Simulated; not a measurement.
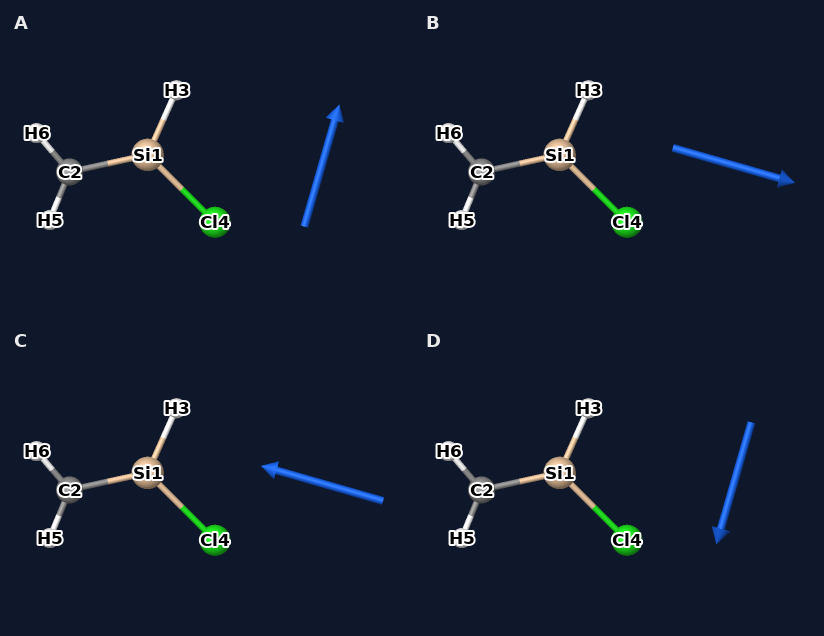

The same molecule four times, each with an arrow. Computed geometry: PBE0-D4/def2-TZVP optimisation. Properties computed with RKS PBE0-D4/def2-TZVP.

Question: Which arrow points along the dipole moment, from the negative to the positive end?

Answer: A. The dipole moment is 0.85 D; it points from the side of H5 to the side of H3 (the outermost atoms at the two ends).

Run time: the PBE0-D4/def2-TZVP vibrational analysis behind this (6 atoms in its input) took 20 s on 4 threads of Arm Neoverse V2. The host was shared, and the program was a development build.
